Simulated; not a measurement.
**Run report: C6H15GaO, geometry relaxation (part 2 of 2)**

C6H15GaO; RKS PBE0-D4/def2-TZVP. The geometry is a transition state displaced along its imaginary mode. The reaction was set up to form Ga1–O5 and C2–C6 and to break Ga1–C2 (atoms counted from 1 in the order of the input); sticks are drawn by distance alone.

Geometry of the input (Å):
```
Ga -1.3886  0.0292  0.0842
C  0.7256  -1.0105  -0.5340
C  -2.0877  0.7091  -1.6130
C  -2.0300  -1.3591  1.3072
O  -0.1827  1.1176  0.8647
C  0.9072  0.4445  0.2778
C  1.5876  1.4354  -0.6943
C  1.8782  0.0428  1.4051
H  -0.0892  -1.2750  -1.2884
H  1.6260  -1.0097  -1.1651
H  0.7552  -1.8791  0.1419
H  -1.3176  1.1707  -2.2339
H  -2.6269  -0.0350  -2.1972
H  -2.7889  1.4958  -1.3204
H  -2.3486  -2.2848  0.8314
H  -1.2932  -1.5743  2.0824
H  -2.8996  -0.9079  1.7952
H  1.8485  2.3796  -0.1943
H  0.8962  1.6845  -1.5019
H  2.4980  1.0074  -1.1187
H  2.2549  0.9137  1.9584
H  1.3483  -0.5905  2.1194
H  2.7273  -0.5047  0.9939
```

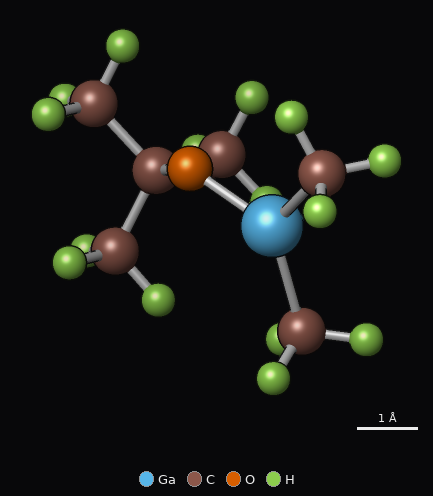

*The geometry at step 14 of the log (ball-and-stick view, seen at a tilt).*

## Trajectory as extended XYZ, continued
```
23
Properties=species:S:1:pos:R:3:forces:R:3 step=4 energy=-60879.59120
Ga   -1.6350    0.0337    0.1056    0.2143  -0.0161   0.3585
C     0.9333   -0.9621   -0.5195   -0.0783  -0.3220  -0.1565
C    -2.3437    0.7545   -1.6028    0.0793  -0.0867   0.2041
C    -2.2965   -1.4117    1.3275    0.1276   0.3668  -0.2788
O    -0.0894    0.8454    0.7313   -0.3196  -0.4726  -0.2907
C     1.1405    0.3506    0.2311    0.0903   0.2159   0.1001
C     1.7340    1.3910   -0.7179   -0.0347   0.0070   0.0597
C     2.0757    0.1116    1.4198   -0.0792  -0.0059  -0.1256
H     0.1417   -0.8474   -1.2852    0.1667  -0.0266   0.0821
H     1.8245   -1.2863   -1.0752   -0.1156   0.0691   0.1782
H     0.6517   -1.7740    0.1675    0.0197   0.1538  -0.1307
H    -1.5124    1.1437   -2.1936   -0.0037  -0.0047   0.0030
H    -2.8683   -0.0073   -2.1831   -0.0051  -0.0109   0.0295
H    -3.0375    1.5809   -1.4291   -0.0086  -0.0166   0.0586
H    -2.5999   -2.3024    0.7721    0.0060   0.0361  -0.0295
H    -1.4882   -1.6736    2.0123   -0.0025   0.0015  -0.0192
H    -3.1516   -1.0863    1.9252   -0.0074   0.0473  -0.0502
H     1.8446    2.3372   -0.1845    0.0176   0.0078  -0.0326
H     1.0630    1.5606   -1.5661    0.0329  -0.0281   0.0361
H     2.7118    1.0861   -1.1056   -0.0422   0.0066   0.0447
H     2.2788    1.0540    1.9331   -0.0178  -0.0157  -0.0117
H     1.5947   -0.5669    2.1297    0.0264   0.0258  -0.0213
H     3.0285   -0.3313    1.1076   -0.0662   0.0679  -0.0078
23
Properties=species:S:1:pos:R:3:forces:R:3 step=6 energy=-60879.54523 accepted=F
Ga   -1.5977   -0.0584    0.0932   -0.1360   0.1840   0.0529
C     1.0622   -1.0142   -0.5775    0.8474   0.2911  -0.1394
C    -2.3786    0.7406   -1.5245   -0.1132  -0.0810  -0.0138
C    -2.3966   -1.3560    1.3337   -0.0540   0.0376  -0.0787
O    -0.0336    0.6550    0.6294   -1.6549   0.6509   0.8272
C     1.2095    0.3003    0.1815   -0.3381  -0.0653  -0.0879
C     1.7171    1.4117   -0.7267    0.5897  -0.2879  -0.0442
C     2.0909    0.1288    1.4088    0.3772  -0.0997  -0.2869
H     0.4700   -0.8954   -1.4889   -0.0160   0.1300  -0.0741
H     2.0544   -1.3352   -0.8592    0.3038  -0.5108  -0.3943
H     0.6202   -1.7900    0.0383   -0.0864  -0.1440   0.3115
H    -1.6282    1.1427   -2.2056    0.0743  -0.0249   0.0575
H    -2.9909    0.0147   -2.0615   -0.0508   0.0020  -0.0497
H    -3.0340    1.5674   -1.2323    0.0029  -0.0175   0.0130
H    -2.7713   -2.2212    0.7849   -0.0555  -0.0603  -0.0054
H    -1.6762   -1.6950    2.0766    0.0615   0.0279   0.0142
H    -3.2465   -0.9087    1.8577    0.0095  -0.0086  -0.0240
H     1.7528    2.3651   -0.1963   -0.0605  -0.0708   0.0704
H     1.0977    1.5325   -1.6170   -0.1189  -0.0744   0.0533
H     2.7261    1.1592   -1.0496    0.2369   0.1677  -0.1995
H     2.1510    1.0533    1.9845   -0.0972   0.0566  -0.0701
H     1.7079   -0.6573    2.0625   -0.0663  -0.0070  -0.0643
H     3.0938   -0.1397    1.0881    0.3446  -0.0954   0.1320
23
Properties=species:S:1:pos:R:3:forces:R:3 step=9 energy=-60879.69411
Ga   -1.6464   -0.0374    0.1243   -0.0585  -0.0388  -0.0192
C     1.1911   -1.0444   -0.5893    0.0699  -0.0585   0.0028
C    -2.4100    0.7465   -1.5090   -0.0175   0.0095  -0.0161
C    -2.5187   -1.3238    1.3296   -0.0343   0.0611   0.0772
O    -0.0479    0.5774    0.6862   -0.0058  -0.0749   0.0800
C     1.2313    0.2679    0.1865    0.0073   0.1943   0.0338
C     1.7027    1.4032   -0.7232    0.0353  -0.0739   0.0307
C     2.1634    0.1353    1.3884    0.0512  -0.0008   0.0135
H     0.5562   -0.9460   -1.4783   -0.0030  -0.0042   0.0100
H     2.1853   -1.3466   -0.9300   -0.0264   0.0024  -0.0232
H     0.7991   -1.8465    0.0457    0.0136   0.0336  -0.0203
H    -1.6373    1.1331   -2.1752    0.0027  -0.0112   0.0153
H    -3.0259    0.0255   -2.0519    0.0166   0.0139   0.0135
H    -3.0575    1.5842   -1.2290    0.0155  -0.0174  -0.0133
H    -2.8840   -2.1905    0.7724    0.0066   0.0183  -0.0081
H    -1.8316   -1.6657    2.1068   -0.0332   0.0399  -0.0511
H    -3.3879   -0.8627    1.8135    0.0742  -0.0462  -0.0372
H     1.6918    2.3492   -0.1759   -0.0024  -0.0533  -0.0031
H     1.0386    1.5031   -1.5863    0.0072  -0.0109   0.0177
H     2.7189    1.2238   -1.0891   -0.0447   0.0211   0.0025
H     2.1477    1.0625    1.9729    0.0027  -0.1288  -0.0848
H     1.8251   -0.6824    2.0355    0.0500   0.1012  -0.0708
H     3.1960   -0.0658    1.0759   -0.1272   0.0236   0.0502
23
Properties=species:S:1:pos:R:3:forces:R:3 step=11 energy=-60879.72143
Ga   -1.6589   -0.0790    0.1515   -0.0858  -0.0634   0.0221
C     1.3030   -1.0710   -0.6371    0.0859  -0.0371   0.0378
C    -2.3311    0.7214   -1.5172   -0.0251   0.0246  -0.0088
C    -2.6715   -1.2521    1.3734   -0.0431   0.1851   0.1334
O    -0.0301    0.3772    0.7666    0.2614  -0.2122  -0.0259
C     1.2546    0.2127    0.1919   -0.1353   0.2418  -0.0507
C     1.5869    1.4243   -0.6912    0.0547  -0.1460   0.0938
C     2.2414    0.1214    1.3536    0.1492  -0.0295   0.1069
H     0.6308   -1.0004   -1.5012    0.0155   0.0081   0.0336
H     2.3126   -1.2695   -1.0203   -0.1519   0.0409   0.0428
H     1.0005   -1.9275   -0.0218    0.0392   0.0997  -0.0586
H    -1.5265    1.0499   -2.1777   -0.0272  -0.0239   0.0257
H    -2.9851    0.0322   -2.0592    0.0506   0.0334   0.0325
H    -2.9309    1.6022   -1.2564    0.0501  -0.0614  -0.0326
H    -3.0445   -2.1301    0.8386    0.0085   0.0277  -0.0046
H    -2.0465   -1.5855    2.2086   -0.0872   0.0764  -0.1299
H    -3.5477   -0.7216    1.7774    0.1968  -0.1343  -0.0822
H     1.5265    2.3441   -0.1010    0.0147  -0.0884  -0.0341
H     0.8736    1.5047   -1.5176    0.0444  -0.0226   0.0423
H     2.5982    1.3445   -1.1142   -0.1823   0.0193   0.0719
H     2.1420    1.0153    1.9880    0.0549  -0.2508  -0.1570
H     2.0181   -0.7661    1.9691    0.0781   0.2936  -0.1823
H     3.2849    0.0529    0.9966   -0.3663   0.0191   0.1238
23
Properties=species:S:1:pos:R:3:forces:R:3 step=14 energy=-60879.80626
Ga   -1.6230   -0.1727    0.2021   -0.4864   0.0542  -0.0097
C     1.4033   -1.0334   -0.7847    0.1794  -0.0900   0.0372
C    -2.0990    0.5550   -1.5726    0.0754   0.1452  -0.1162
C    -2.8602   -1.0382    1.4722   -0.0011   0.1005   0.0127
O     0.0090   -0.0167    0.9062    0.7496   0.0104  -0.2394
C     1.2507    0.1223    0.2104   -0.2870   0.1556   0.0203
C     1.3240    1.4755   -0.5206    0.1452  -0.1933   0.1104
C     2.3425    0.0541    1.2731    0.0917  -0.1164  -0.0078
H     0.6212   -0.9888   -1.5559    0.1125   0.0033   0.1091
H     2.3803   -1.0061   -1.2987   -0.3177   0.0019   0.1803
H     1.3173   -1.9963   -0.2535    0.0360   0.2961  -0.1669
H    -1.2363    0.6572   -2.2459   -0.2575  -0.0459   0.1718
H    -2.8514   -0.0802   -2.0531    0.0749   0.0849   0.0374
H    -2.5456    1.5565   -1.4422    0.1381  -0.3013  -0.0266
H    -3.2616   -1.9550    1.0269   -0.0040   0.0614   0.0430
H    -2.3296   -1.3013    2.3924   -0.0732   0.0497  -0.1076
H    -3.7136   -0.3911    1.7216    0.1910  -0.1363  -0.0710
H     1.1859    2.2975    0.1924    0.0283  -0.1353  -0.0872
H     0.5502    1.5539   -1.2895    0.0455  -0.0195   0.0584
H     2.3025    1.5999   -1.0120   -0.2561  -0.0230   0.1452
H     2.2078    0.8648    1.9978    0.0227  -0.1049  -0.0865
H     2.2832   -0.9028    1.8119    0.0227   0.2272  -0.1246
H     3.3425    0.1459    0.8220   -0.2302  -0.0244   0.1179
23
Properties=species:S:1:pos:R:3:forces:R:3 step=16 energy=-60879.85652
Ga   -1.6672   -0.2000    0.2131    0.1229   0.0532  -0.1073
C     1.4773   -0.9908   -0.8572    0.0222   0.0017   0.0037
C    -2.0694    0.4854   -1.5890   -0.0573   0.0165   0.0657
C    -2.8968   -0.9682    1.5250   -0.0277  -0.0250   0.0486
O     0.0145   -0.1423    0.8475    0.0459   0.0177  -0.0219
C     1.2430    0.0968    0.1853   -0.0897  -0.0243   0.0572
C     1.2663    1.4762   -0.4652   -0.0011   0.0242  -0.0179
C     2.3241    0.0239    1.2557    0.0106  -0.0089  -0.0013
H     0.7209   -0.9464   -1.6453   -0.0118   0.0100  -0.0105
H     2.4589   -0.8915   -1.3277   -0.0068   0.0005  -0.0040
H     1.4201   -1.9708   -0.3789    0.0138  -0.0219  -0.0137
H    -1.2324    0.3588   -2.2752   -0.0040  -0.0220  -0.0206
H    -2.9517   -0.0054   -2.0043    0.0062   0.0102  -0.0160
H    -2.2855    1.5566   -1.5212    0.0034  -0.0252  -0.0159
H    -3.3236   -1.8994    1.1413    0.0048   0.0218  -0.0062
H    -2.3659   -1.1889    2.4510    0.0096   0.0062   0.0169
H    -3.7299   -0.2968    1.7457    0.0101   0.0072  -0.0185
H     1.0898    2.2503    0.2855   -0.0102  -0.0127   0.0112
H     0.5007    1.5678   -1.2394    0.0025  -0.0270   0.0150
H     2.2377    1.6695   -0.9309   -0.0435  -0.0047   0.0198
H     2.1460    0.7856    2.0173    0.0003   0.0017   0.0076
H     2.3066   -0.9539    1.7408   -0.0073  -0.0044   0.0000
H     3.3165    0.1835    0.8264    0.0072   0.0053   0.0082
23
Properties=species:S:1:pos:R:3:forces:R:3 step=19 energy=-60879.86930
Ga   -1.6467   -0.2264    0.1895   -0.0159   0.0091   0.0314
C     1.5355   -0.9538   -0.9122   -0.0049   0.0089   0.0195
C    -2.0731    0.4171   -1.6204    0.0019   0.0021  -0.0346
C    -2.8984   -0.8810    1.5477    0.0086  -0.0090  -0.0194
O     0.0326   -0.2467    0.8270   -0.0259  -0.0076  -0.0029
C     1.2513    0.0657    0.1875    0.0304   0.0016  -0.0341
C     1.2087    1.4747   -0.3958   -0.0015  -0.0058   0.0071
C     2.3309   -0.0163    1.2595   -0.0103   0.0003   0.0008
H     0.7714   -0.9044   -1.6930   -0.0010   0.0020   0.0011
H     2.5059   -0.7753   -1.3820    0.0052   0.0032  -0.0007
H     1.5354   -1.9627   -0.4931    0.0006   0.0048   0.0003
H    -1.3070    0.1450   -2.3491   -0.0212   0.0076   0.0188
H    -3.0337    0.0182   -1.9545    0.0230   0.0120   0.0085
H    -2.1501    1.5090   -1.6120    0.0035  -0.0294   0.0014
H    -3.3537   -1.8198    1.2208   -0.0015   0.0045   0.0083
H    -2.3761   -1.0559    2.4884    0.0014   0.0004   0.0020
H    -3.7097   -0.1690    1.7161    0.0013   0.0041  -0.0023
H     0.9747    2.1974    0.3899    0.0008  -0.0043  -0.0008
H     0.4473    1.5516   -1.1759   -0.0012  -0.0010  -0.0021
H     2.1695    1.7488   -0.8387    0.0017   0.0007   0.0038
H     2.1218    0.7014    2.0557   -0.0016  -0.0034  -0.0037
H     2.3439   -1.0160    1.6983    0.0031  -0.0017  -0.0005
H     3.3197    0.1984    0.8466    0.0034   0.0006  -0.0023
23
Properties=species:S:1:pos:R:3:forces:R:3 step=21 energy=-60879.86978
Ga   -1.6494   -0.2299    0.1903   -0.0062  -0.0037  -0.0056
C     1.5450   -0.9465   -0.9224   -0.0024   0.0021   0.0012
C    -2.0712    0.4046   -1.6243   -0.0032   0.0045   0.0010
C    -2.9006   -0.8692    1.5548    0.0028   0.0005  -0.0003
O     0.0324   -0.2625    0.8177    0.0091   0.0009   0.0077
C     1.2518    0.0621    0.1836   -0.0026  -0.0021  -0.0030
C     1.2019    1.4753   -0.3874   -0.0018  -0.0014   0.0035
C     2.3283   -0.0225    1.2583   -0.0009   0.0015  -0.0015
H     0.7822   -0.8965   -1.7043    0.0009   0.0006   0.0001
H     2.5154   -0.7573   -1.3882    0.0013   0.0004  -0.0007
H     1.5509   -1.9581   -0.5106    0.0008  -0.0016  -0.0009
H    -1.3133    0.1114   -2.3523   -0.0008  -0.0023   0.0034
H    -3.0400    0.0218   -1.9511    0.0019   0.0008  -0.0011
H    -2.1268    1.4970   -1.6257    0.0004  -0.0039  -0.0011
H    -3.3653   -1.8064    1.2373   -0.0015  -0.0002  -0.0001
H    -2.3778   -1.0409    2.4959    0.0015   0.0018  -0.0033
H    -3.7050   -0.1485    1.7197   -0.0030   0.0013   0.0021
H     0.9569    2.1884    0.4036   -0.0002   0.0009  -0.0001
H     0.4452    1.5530   -1.1721    0.0011   0.0002  -0.0009
H     2.1636    1.7612   -0.8206    0.0022   0.0012  -0.0007
H     2.1113    0.6860    2.0603   -0.0007  -0.0009   0.0003
H     2.3479   -1.0263    1.6875    0.0002  -0.0007  -0.0003
H     3.3167    0.2034    0.8502    0.0014   0.0003   0.0003
23
Properties=species:S:1:pos:R:3:forces:R:3 step=24 energy=-60879.86987
Ga   -1.6504   -0.2332    0.1885    0.0020  -0.0020   0.0008
C     1.5467   -0.9395   -0.9288   -0.0001   0.0000  -0.0006
C    -2.0697    0.3927   -1.6295   -0.0003   0.0000   0.0009
C    -2.9008   -0.8607    1.5590   -0.0006  -0.0002  -0.0007
O     0.0321   -0.2686    0.8158    0.0004   0.0026  -0.0014
C     1.2510    0.0614    0.1833   -0.0021  -0.0014   0.0006
C     1.1986    1.4779   -0.3793    0.0009   0.0003   0.0005
C     2.3274   -0.0276    1.2578    0.0004   0.0003   0.0000
H     0.7845   -0.8861   -1.7108    0.0003   0.0000   0.0001
H     2.5170   -0.7450   -1.3928    0.0002   0.0000   0.0000
H     1.5550   -1.9540   -0.5239   -0.0002   0.0000   0.0003
H    -1.3169    0.0830   -2.3557    0.0003  -0.0003  -0.0001
H    -3.0436    0.0193   -1.9514   -0.0008  -0.0003  -0.0005
H    -2.1110    1.4856   -1.6406    0.0000   0.0004  -0.0002
H    -3.3737   -1.7956    1.2469   -0.0004   0.0005  -0.0003
H    -2.3741   -1.0328    2.4978    0.0004   0.0001  -0.0002
H    -3.6993   -0.1339    1.7259    0.0001   0.0000   0.0005
H     0.9491    2.1855    0.4151    0.0000   0.0000   0.0003
H     0.4444    1.5580   -1.1661   -0.0003  -0.0001   0.0003
H     2.1609    1.7694   -0.8078    0.0000   0.0001  -0.0002
H     2.1073    0.6742    2.0650    0.0000   0.0001   0.0002
H     2.3500   -1.0344    1.6796   -0.0001  -0.0002  -0.0001
H     3.3154    0.2046    0.8522    0.0000   0.0000  -0.0001
```

## Results in brief

- outcome: converged
- total energy: −60879.8699 eV
- mean-field energy: −60879.3835 eV
- dispersion energy: −0.4864 eV
- SCF solution under orbital rotations: stable
- largest force (length of the vector) at the end: 0.003 eV/Å
- dipole moment: 1.31 D
- hardware: 4 CPU threads and a GPU, shared host
- wall time: 39 s (CPU time 70 s)
- peak memory: 1.1 GiB

Hardware used: one NVIDIA H100 GPU, with 4 threads of AMD EPYC 7R13. The machine and GPU were shared, and the program was a development build.
